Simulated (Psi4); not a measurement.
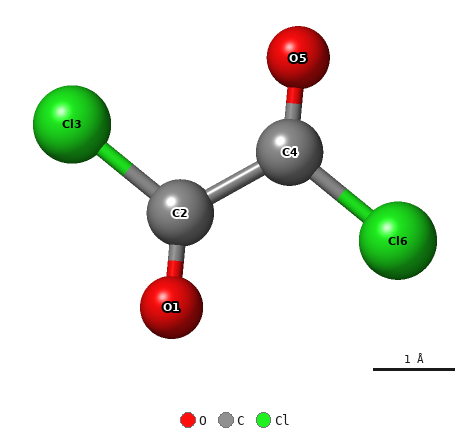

The structure as given in the input (ball-and-stick view, seen at a tilt; atoms are numbered from 1 in the order of the input). Bond lengths as drawn: C–C 1.55 Å, C–Cl 1.74 Å and C–O 1.18 Å.

# Single-point calculation, with input and output: C$_{2}$Cl$_{2}$O$_{2}$ (charge +1)

System: C$_{2}$Cl$_{2}$O$_{2}$ (oxalyl chloride), charge +1, multiplicity 2.
Method: wB97M-V/cc-pVDZ, UKS (Psi4 1.11).

The geometry is that of the parent species in another charge or spin state. The geometry comes from this level: PBE0-D4/def2-TZVP.

Input (input.dat)
```
memory 2200 MB

molecule {
  1 2
  O     -0.667520     0.058180    -1.601430
  C     -0.366670    -0.394680    -0.556790
  Cl    -0.691810    -2.033160    -0.075020
  C      0.367830     0.394310     0.556280
  O      0.677270    -0.061320     1.597200
  Cl     0.680910     2.036670     0.079750
  symmetry c1
  no_reorient
  no_com
}

set {
  basis                cc-pVDZ
  reference            uks
  puream               true
  e_convergence        1e-09
  d_convergence        1e-08
  scf_type             pk
  dft_radial_points    99
  dft_spherical_points 590
  maxiter              100
}

E, wfn = energy("wb97m-v", return_wfn=True)
print_variables()
```

Run on 1 thread of AMD EPYC (Zen 5), 32 GiB of memory available, shared host.

Command:
```bash
psi4 input.dat output.dat -n 1
```

Log
```
Psi4 1.11 release

   => Loading Basis Set <=

    Name: CC-PVDZ
    Role: ORBITAL
    Keyword: BASIS

         ---------------------------------------------------------
                                   SCF
                              UKS Reference
                        1 Threads,   2098 MiB Core
         ---------------------------------------------------------

  ==> Geometry <==

    Molecular point group: c1
    Full point group: C1

    Geometry (in Angstrom), charge = 1, multiplicity = 2:

       Center              X                  Y                   Z               Mass
    ------------   -----------------  -----------------  -----------------  -----------------
         O           -0.667520000000     0.058180000000    -1.601430000000    15.994914619570
         C           -0.366670000000    -0.394680000000    -0.556790000000    12.000000000000
         CL          -0.691810000000    -2.033160000000    -0.075020000000    34.968852682000
         C            0.367830000000     0.394310000000     0.556280000000    12.000000000000
         O            0.677270000000    -0.061320000000     1.597200000000    15.994914619570
         CL           0.680910000000     2.036670000000     0.079750000000    34.968852682000

  Running in c1 symmetry.

  Rotational constants: A =      0.16612  B =      0.05073  C =      0.03886 [cm^-1]
  Rotational constants: A =   4980.24722  B =   1520.82108  C =   1165.06903 [MHz]
  Nuclear repulsion =  328.320572492438885

  Charge       = 1
  Multiplicity = 2
  Electrons    = 61
  Nalpha       = 31
  Nbeta        = 30

  ==> Algorithm <==

  SCF Algorithm Type is PK.
  DIIS enabled.
  MOM disabled.
  Fractional occupation disabled.
  Guess Type is SAD.
  Energy threshold   = 1.00e-09
  Density threshold  = 1.00e-08
  Integral threshold = 1.00e-12

  ==> Primary Basis <==

  Basis Set: CC-PVDZ
    Blend: CC-PVDZ
    Number of shells: 40
    Number of basis functions: 92
    Number of Cartesian functions: 98
    Spherical Harmonics?: true
    Max angular momentum: 2

  ==> DFT Potential <==

   => LibXC <=

    Version 7.1.2

   => Composite Functional: WB97M-V <=

    wB97M-V Hyb-GGA Exchange-Correlation Functional

    Deriv               =              1
    GGA                 =           TRUE
    Meta                =           TRUE

    Exchange Hybrid     =           TRUE
    MP2 Hybrid          =          FALSE

   => Exchange-Correlation Functionals <=

    1.0000   wB97M-V exchange-correlation functional

   => Exact (HF) Exchange <=

    0.8500            HF,LR [omega = 0.3000]
    0.1500               HF

   => LibXC Density Thresholds  <==

    XC_HYB_MGGA_XC_WB97M_V:  1.00E-13

   => VV10 Non-Local Parameters <=

    VV10 B              =     6.0000E+00
    VV10 C              =     1.0000E-02

   => Molecular Quadrature <=

    Radial Scheme          =       TREUTLER
    Pruning Scheme         =           NONE
    Nuclear Scheme         =       TREUTLER

    Blocking Scheme        =         OCTREE
    BS radius alpha        =              1
    Pruning alpha          =              1
    Radial Points          =             99
    Spherical Points       =            590
    Total Points           =         321960
    Total Blocks           =           2401
    Max Points             =            256
    Max Functions          =             92
    Weights Tolerance      =       1.00E-15

  ==> Integral Setup <==

  Using in-core PK algorithm.
   Calculation information:
      Number of atoms:                   6
      Number of AO shells:              40
      Number of primitives:            188
      Number of atomic orbitals:        98
      Number of basis functions:        92

      Integral cutoff                 1.00e-12
      Number of threads:                 1

  Performing in-core PK
  Using 27458343 doubles for integral storage.
  We computed 311207 shell quartets total.
  Whereas there are 336610 unique shell quartets.

  Computing range-separated integrals for PK
  We computed 311207 wK shell quartets total.
  Whereas there are 336610 wK unique shell quartets.

  ==> DiskJK: Disk-Based J/K Matrices <==

    J tasked:                  Yes
    K tasked:                  Yes
    wK tasked:                 Yes
    Omega:               3.000E-01
    Memory [MiB]:              546
    Schwarz Cutoff:          1E-12

  Cached 50.0% of DFT collocation blocks in 0.892 [GiB].

  Minimum eigenvalue in the overlap matrix is 4.3920865499E-03.
  Reciprocal condition number of the overlap matrix is 1.0735479831E-03.
    Using symmetric orthogonalization.

  ==> Pre-Iterations <==

  SCF Guess: Superposition of Atomic Densities via on-the-fly atomic UHF (no occupation information).

   -------------------------
    Irrep   Nso     Nmo
   -------------------------
     A         92      92
   -------------------------
    Total      92      92
   -------------------------

  ==> Iterations <==

                        Total Energy        Delta E     RMS |[F,P]|

   @UKS iter SAD: -1146.53502516386948   -1.14654e+03   0.00000e+00
   @UKS iter   1: -1146.36331884690185    1.71706e-01   7.22451e-03 ADIIS/DIIS
   @UKS iter   2: -1146.06377498404231    2.99544e-01   1.27173e-02 ADIIS/DIIS
   @UKS iter   3: -1146.55760827968243   -4.93833e-01   6.91879e-04 ADIIS/DIIS
   @UKS iter   4: -1146.56100397363161   -3.39569e-03   3.60064e-04 ADIIS/DIIS
   @UKS iter   5: -1146.56234043769882   -1.33646e-03   1.71755e-04 ADIIS/DIIS
   @UKS iter   6: -1146.56367628797875   -1.33585e-03   1.17545e-04 ADIIS/DIIS
   @UKS iter   7: -1146.56493191537106   -1.25563e-03   8.02003e-05 DIIS
   @UKS iter   8: -1146.56566857054804   -7.36655e-04   4.25726e-05 DIIS
   @UKS iter   9: -1146.56583430154069   -1.65731e-04   1.39992e-05 DIIS
   @UKS iter  10: -1146.56585409103150   -1.97895e-05   7.66307e-06 DIIS
   @UKS iter  11: -1146.56585539461594   -1.30358e-06   7.16072e-06 DIIS
   @UKS iter  12: -1146.56585603579742   -6.41181e-07   2.70493e-06 DIIS
   @UKS iter  13: -1146.56585621970612   -1.83909e-07   2.19520e-06 DIIS
   @UKS iter  14: -1146.56585626039782   -4.06917e-08   7.15044e-07 DIIS
   @UKS iter  15: -1146.56585626822766   -7.82984e-09   2.09301e-07 DIIS
   @UKS iter  16: -1146.56585626935180   -1.12414e-09   7.80791e-08 DIIS
   @UKS iter  17: -1146.56585626953211   -1.80307e-10   2.51799e-08 DIIS
   @UKS iter  18: -1146.56585626955280   -2.06910e-11   1.14242e-08 DIIS
   @UKS iter  19: -1146.56585626955984   -7.04858e-12   6.76226e-09 DIIS
  Energy and wave function converged.

  ==> Post-Iterations <==

   Electrons on quadrature grid:
      Nalpha   =   30.9999998607 ; deviation = -1.393e-07
      Nbeta    =   29.9999998448 ; deviation = -1.552e-07
      Ntotal   =   60.9999997055 ; deviation = -2.945e-07

   @Spin Contamination Metric:   1.254477976E-02
   @S^2 Expected:                7.500000000E-01
   @S^2 Observed:                7.625447798E-01
   @S   Expected:                5.000000000E-01
   @S   Observed:                5.000000000E-01

    Orbital Energies [Eh]
    ---------------------

    Alpha Occupied:

       1A   -102.161818     2A   -102.161817     3A    -19.714171
       4A    -19.714163     5A    -10.800839     6A    -10.800732
       7A     -9.926218     8A     -9.926183     9A     -7.633848
      10A     -7.633848    11A     -7.621310    12A     -7.621310
      13A     -7.620064    14A     -7.620063    15A     -1.549652
      16A     -1.537016    17A     -1.257005    18A     -1.251665
      19A     -1.082013    20A     -0.931507    21A     -0.909752
      22A     -0.891896    23A     -0.870334    24A     -0.849968
      25A     -0.814303    26A     -0.758996    27A     -0.688329
      28A     -0.681861    29A     -0.680294    30A     -0.676904
      31A     -0.663377

    Alpha Virtual:

      32A     -0.284634    33A     -0.149647    34A     -0.139108
      35A     -0.075352    36A      0.041826    37A      0.083306
      38A      0.122580    39A      0.258467    40A      0.283238
      41A      0.308906    42A      0.354017    43A      0.354832
      44A      0.379942    45A      0.402520    46A      0.410548
      47A      0.421504    48A      0.426841    49A      0.439933
      50A      0.461718    51A      0.517008    52A      0.524200
      53A      0.528758    54A      0.542163    55A      0.581912
      56A      0.590612    57A      0.607767    58A      0.608326
      59A      0.658636    60A      0.695151    61A      0.769740
      62A      0.831938    63A      0.842758    64A      0.843095
      65A      0.878988    66A      0.886657    67A      0.909904
      68A      0.913031    69A      0.989245    70A      1.045797
      71A      1.059462    72A      1.128217    73A      1.246701
      74A      1.316368    75A      1.380709    76A      1.462094
      77A      1.477469    78A      1.637758    79A      1.714051
      80A      1.720933    81A      1.925879    82A      2.152682
      83A      2.409647    84A      2.456862    85A      2.458177
      86A      2.478362    87A      2.839793    88A      2.886493
      89A      3.011264    90A      3.074174    91A      3.264110
      92A      3.271765

    Beta Occupied:

       1A   -102.160642     2A   -102.160641     3A    -19.703124
       4A    -19.703114     5A    -10.801471     6A    -10.801371
       7A     -9.925121     8A     -9.925085     9A     -7.630054
      10A     -7.630053    11A     -7.620712    12A     -7.620711
      13A     -7.618817    14A     -7.618816    15A     -1.532050
      16A     -1.517673    17A     -1.249394    18A     -1.245322
      19A     -1.068462    20A     -0.914719    21A     -0.891273
      22A     -0.867853    23A     -0.863876    24A     -0.827174
      25A     -0.802705    26A     -0.691633    27A     -0.678092
      28A     -0.671495    29A     -0.664208    30A     -0.661524

    Beta Virtual:

      31A     -0.418664    32A     -0.277353    33A     -0.138878
      34A     -0.135728    35A     -0.062513    36A      0.049395
      37A      0.101664    38A      0.125978    39A      0.263506
      40A      0.282535    41A      0.314648    42A      0.355425
      43A      0.359631    44A      0.382856    45A      0.406668
      46A      0.417680    47A      0.423197    48A      0.430037
      49A      0.444432    50A      0.466755    51A      0.522734
      52A      0.527670    53A      0.532459    54A      0.545128
      55A      0.587101    56A      0.592517    57A      0.612246
      58A      0.613781    59A      0.663000    60A      0.702834
      61A      0.772837    62A      0.839876    63A      0.849293
      64A      0.852294    65A      0.880829    66A      0.894380
      67A      0.913875    68A      0.919184    69A      1.004520
      70A      1.060112    71A      1.062704    72A      1.135726
      73A      1.248583    74A      1.320772    75A      1.381856
      76A      1.467229    77A      1.487588    78A      1.648365
      79A      1.725173    80A      1.725451    81A      1.939669
      82A      2.167346    83A      2.441789    84A      2.488051
      85A      2.489878    86A      2.507192    87A      2.849847
      88A      2.896625    89A      3.035198    90A      3.097709
      91A      3.279134    92A      3.287374

    Final Occupation by Irrep:
              A
    DOCC [    30 ]
    SOCC [     1 ]
    NA   [    31 ]
    NB   [    30 ]

  @UKS Final Energy: -1146.56585626955984

   => Energetics <=

    Nuclear Repulsion Energy =            328.3205724924388846
    One-Electron Energy =               -2216.7624391598997136
    Two-Electron Energy =                 805.3326121013401462
    DFT Exchange-Correlation Energy =     -63.7055844189449516
    Empirical Dispersion Energy =           0.0000000000000000
    VV10 Nonlocal Energy =                  0.2489827155056244
    Total Energy =                      -1146.5658562695598448

  UHF NO Occupations:
  HONO-2 :   29  A 1.9992105
  HONO-1 :   30  A 1.9966526
  HONO-0 :   31  A 1.0000000
  LUNO+0 :   32  A 0.0033474
  LUNO+1 :   33  A 0.0007895
  LUNO+2 :   34  A 0.0007850
  LUNO+3 :   35  A 0.0007589

Computation Completed

Properties will be evaluated at   0.000000,   0.000000,   0.000000 [a0]

Properties computed using the SCF density matrix

 Multipole Moments:

 ------------------------------------------------------------------------------------
     Multipole            Electronic (a.u.)      Nuclear  (a.u.)        Total (a.u.)
 ------------------------------------------------------------------------------------

 L = 1.  Multiply by 2.5417464519 to convert [e a0] to [Debye]
 Dipole X            :          0.1855100           -0.1896151           -0.0041052
 Dipole Y            :         -0.0597761            0.0610948            0.0013188
 Dipole Z            :         -0.0804432            0.0822220            0.0017788
 Magnitude           :                                                    0.0046643

 ------------------------------------------------------------------------------------

	total time  =        116 seconds =       1.93 minutes

  Variable Map:
  ----------------------------------------------------------------------------
  "CURRENT ENERGY"              =>   -1146.565856269560
  "CURRENT REFERENCE ENERGY"    =>   -1146.565856269560
  "DD SOLVATION ENERGY"         =>       0.000000000000
  "DFT FUNCTIONAL TOTAL ENERGY" =>   -1146.565856269560
  "DFT TOTAL ENERGY"            =>   -1146.565856269560
  "DFT VV10 ENERGY"             =>       0.248982715506
  "DFT XC ENERGY"               =>     -63.705584418945
  "GRID ELECTRONS ALPHA"        =>      30.999999860724
  "GRID ELECTRONS BETA"         =>      29.999999844763
  "GRID ELECTRONS TOTAL"        =>      60.999999705487
  "NUCLEAR REPULSION ENERGY"    =>     328.320572492439
  "ONE-ELECTRON ENERGY"         =>   -2216.762439159900
  "PCM POLARIZATION ENERGY"     =>       0.000000000000
  "PE ENERGY"                   =>       0.000000000000
  "SCF ITERATION ENERGY"        =>   -1146.565856269560
  "SCF ITERATIONS"              =>      19.000000000000
  "SCF TOTAL ENERGY"            =>   -1146.565856269560
  "TWO-ELECTRON ENERGY"         =>     805.332612101340
  "XC GRID RADIAL POINTS"       =>      99.000000000000
  "XC GRID SPHERICAL POINTS"    =>     590.000000000000
  "XC GRID TOTAL POINTS"        =>  321960.000000000000

  Array Variable Map:
  ----------------------------------------------------------------------------
  "CURRENT DIPOLE"              =>      -0.004105153211 ... 0.001778777492 1 by 3
  "SCF DIPOLE"                  =>      -0.004105153211 ... 0.001778777492 1 by 3
  "SCF TOTAL ENERGIES"          =>   -1146.535025163869 ... -1146.565856269560 1 by 20

    Psi4 run time: 0:01:55.99
```

Results in brief

| quantity | value |
| --- | --- |
| outcome | converged |
| total energy | −1146.565856 hartree |
| basis functions | 92 |
| ⟨S²⟩ | 0.763 |
| wall time | 2 min |
| peak memory | 1.4 GiB |
